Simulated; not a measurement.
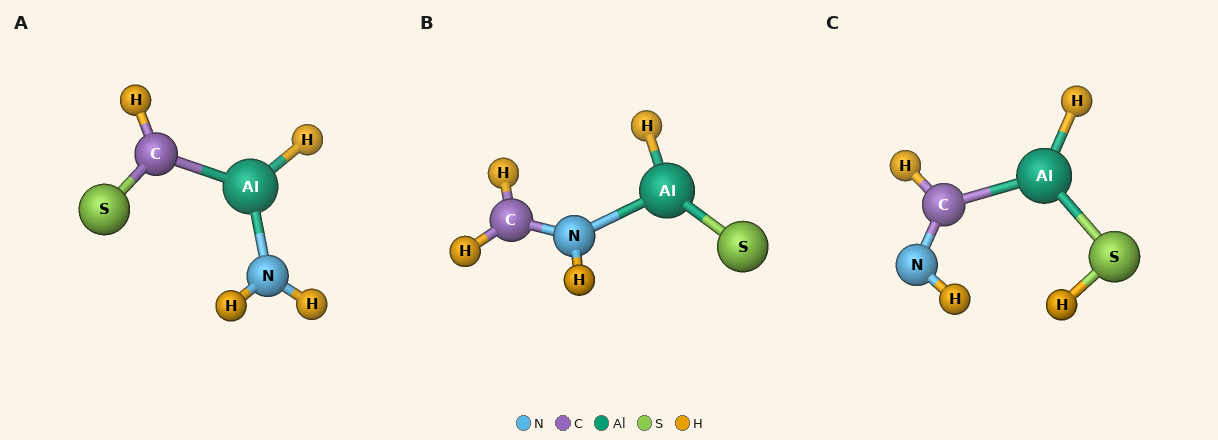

3 stationary structures of one formula. Geometries: PBE-D4/def2-SVP. Electronic energies: PBE-D4/def2-SVP, without zero-point energy. No frequency run is at hand to confirm each as a minimum. Each is one conformer, not always the lowest.

**Rank them by energy, lowest first.**

B is lowest; C lies 12.9 kcal/mol above it (Cs), A lies 16.5 kcal/mol above it.

Timing: 3 timed runs behind this (inputs of 8 atoms) took 15 to 63 s of wall time each, on 2 threads of Arm Neoverse V2. The hosts were shared, and the program was a development build.
